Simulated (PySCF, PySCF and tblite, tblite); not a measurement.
# C6H10Se: conformers and averaged spectra, part 2 of 2

PySCF and tblite. Atoms count from 0. The steps go on from the part before.

## (7) Averages: properties at PBE0/pcSseg-1

What the job is given:

```
{"job": {"study": "conf", "smiles": "[SeH][C@@H]1C[C@H]2C[C@@H]1C2", "search": {"seed": 3351, "n_embed": 60, "ff_keep": 14, "window": 3.0, "nmax": 10, "temps": [220, 260, 298.15, 340, 380], "t_ref": 298.15, "order": 0.0005}, "level": {"nmr": {"xc": "PBE0", "basis": "pcSseg-1"}}, "kind": "conf"}, "charge": 0, "multiplicity": 1}
Se     2.396486    -0.993913    -0.936920
C      0.850883    -0.692999     0.279228
C     -0.458624    -1.261682    -0.304523
C     -1.285392     0.023804    -0.314692
C     -0.940853     0.624862     1.057203
C      0.450689     0.772180     0.418211
C     -0.284892     1.028205    -0.904272
H      3.361980    -0.380604    -0.053079
H      1.130207    -1.149637     1.231143
H     -0.324267    -1.669239    -1.309243
H     -0.890752    -2.037697     0.327009
H     -2.308721    -0.048664    -0.671697
H     -1.425635     1.579446     1.243868
H     -1.029787    -0.020508     1.929534
H      1.198520     1.457720     0.808396
H      0.231656     0.743737    -1.820344
H     -0.678498     2.037020    -0.989732
```

Standard output:

```text
conformer  sym    E(xTB)   E(DFT)   G(298.15 K)  weight  dipole/D
    1     C1      0.000    0.493    0.630   0.2074    1.871
    2     C1      0.216    0.000    0.000   0.6003    1.708
    3     C1      0.401    0.683    0.675   0.1922    1.715

mean shielding (ppm) by class
class atoms           220 K      260 K   298.15 K      340 K      380 K
  0 Se 0           1754.069   1751.165   1749.008   1747.143    1745.72
  1 C  1            140.018     139.99     139.97    139.953     139.94
  2 C  2            148.215    147.835    147.552    147.307     147.12
  3 C  3            145.989     145.95    145.921    145.895    145.876
  4 C  4            146.206    146.121    146.058    146.004    145.963
  5 C  5            137.769    137.871    137.948    138.015    138.066
  6 C  6            148.168    148.212    148.244    148.272    148.293
  7 H  7              29.59     29.593     29.596     29.598     29.599
  8 H  8             28.138     28.157     28.171     28.183     28.192
  9 H  9             30.165     30.138     30.118     30.101     30.088
 10 H  10            29.588     29.576     29.566     29.558     29.552
 11 H  11            29.312      29.31     29.309     29.308     29.307
 12 H  12            29.933     29.933     29.933     29.933     29.933
 13 H  13            30.806     30.805     30.804     30.804     30.804
 14 H  14            29.452     29.439     29.429      29.42     29.414
 15 H  15            30.065     30.077     30.086     30.093     30.099
 16 H  16            30.041      30.04     30.039     30.039     30.038
```

Wall time 66 s (1 thread of AMD EPYC 9R14, shared host). This counts the runs that the step sums up.

The search (ETKDG and KDG, UFF, GFN2-xTB) embedded 60 structures, kept 3 distinct ones after the force field and 3 after xTB; 3 were carried on (window 3.0 kcal/mol at the search's own energies). Energies: PBE0/pcSseg-1 with D3(BJ).

The conformers at 298 K:

```
no.  group  mirror pair  ΔE xTB  ΔE DFT    ΔG  weight (%)  μ (D)  H7–Se0–C1–C2 (°)     A, B, C (GHz)
  1     C1           no    0.00    0.49  0.63        20.7   1.87                59  4.69, 1.03, 1.00
  2     C1           no    0.22    0.00  0.00        60.0   1.71              -179  4.68, 1.05, 1.02
  3     C1           no    0.40    0.68  0.68        19.2   1.72               -67  4.67, 1.05, 1.01
```

Energies in kcal/mol. ΔG holds xTB vibrations and rotation, symmetry numbers and mirror pairs.

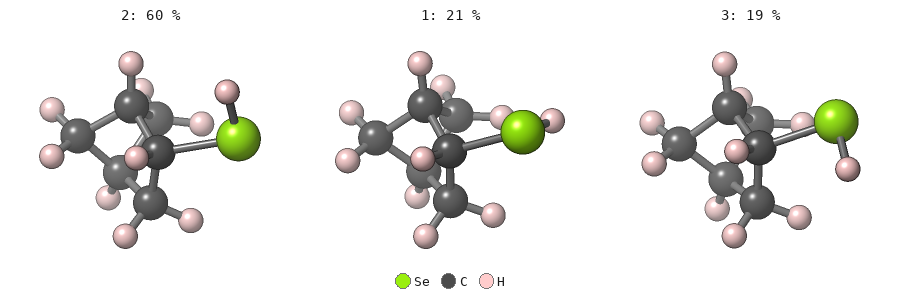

Conformers, most populated first.

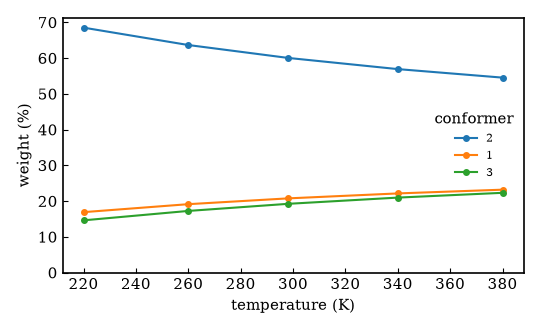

Weights against temperature.

How the weights hang on the way they are made:

```
                                  scheme    2   1   3  mean μ (D)
                         DFT free energy   60  21  19        1.74
            DFT energy, symmetry counted   57  25  18        1.75
                        DFT energy alone   57  25  18        1.75
            xTB energy, symmetry counted   32  45  23        1.78
                         xTB free energy   35  40  26        1.77
                   lowest conformer only  100   0   0        1.71
                           equal weights   33  33  33        1.76
conformers found from three starts alone   76   0  24        1.71
```

Shifts against references run at the same level (13C TMS 186.9, 1H TMS 31.72, 77Se Me2Se 1758 ppm of shielding), by class of atoms, at 298 K:

```
atoms                         environment  no. 2  no. 1  no. 3  average
   C5                    sp3 CH in a ring   49.7   49.9   45.7     49.0
   C1                 sp3 CH bonded to Se   46.7   48.6   46.1     47.0
   C3                    sp3 CH in a ring   40.7   41.1   41.9     41.0
   C4                   sp3 CH2 in a ring   40.2   42.1   41.7     40.9
   C2                   sp3 CH2 in a ring   36.3   43.9   44.2     39.4
   C6                   sp3 CH2 in a ring   39.1   37.8   38.5     38.7
   H8  hydrogen on an sp3 CH bonded to Se   3.72   2.87   3.72     3.55
  H11     hydrogen on an sp3 CH in a ring   2.40   2.38   2.47     2.41
  H14     hydrogen on an sp3 CH in a ring   2.18   2.47   2.44     2.29
  H10    hydrogen on an sp3 CH2 in a ring   2.04   2.39   2.23     2.15
   H7  hydrogen on a selenium bonded to C   2.15   1.96   2.19     2.12
  H12    hydrogen on an sp3 CH2 in a ring   1.78   1.79   1.78     1.78
  H16    hydrogen on an sp3 CH2 in a ring   1.67   1.70   1.68     1.68
  H15    hydrogen on an sp3 CH2 in a ring   1.75   1.16   1.79     1.63
   H9    hydrogen on an sp3 CH2 in a ring   1.38   1.80   2.05     1.60
  H13    hydrogen on an sp3 CH2 in a ring   0.91   0.92   0.92     0.91
  Se0             selenium bonded to C, H    -15     47     44        9
```

Effective distances for nuclear Overhauser effects, ⟨r⁻⁶⟩^(−1/6) over all pairs of two classes (Å): H9···H10 1.77; H12···H13 1.79; H15···H16 1.79; H8···H10 2.38; H12···H16 2.40; H8···H13 2.52; H9···H15 2.53; H10···H13 2.58.

## (8) Results

This closing draws on all 2 parts.

```
                           quantity                                                           value
                         conformers             3; the first in weight is no. 2 (C1), 60 % at 298 K
            root-mean-square dipole                                                          1.74 D
averaged 13C shifts (PBE0/pcSseg-1)                          49.0, 47.0, 41.0, 40.9, 39.4, 38.7 ppm
 averaged 1H shifts (PBE0/pcSseg-1)  3.55, 2.41, 2.29, 2.15, 2.12, 1.78, 1.68, 1.63, 1.60, 0.91 ppm
```

In words: At 298 K conformer 2 holds 60 % of the ensemble (69 % at 220 K, 55 % at 380 K). xTB puts no. 1 lowest, DFT no. 2. Among conformers over 5 %, H8 differs by 0.86 ppm, while the average moves by 0.05 ppm from 220 to 380 K. Protons on O, N, S or Se exchange and bind to solvent, so their values hold for the lone molecule only. Spin-orbit coupling is left out, which matters at and beside the heavy atoms.
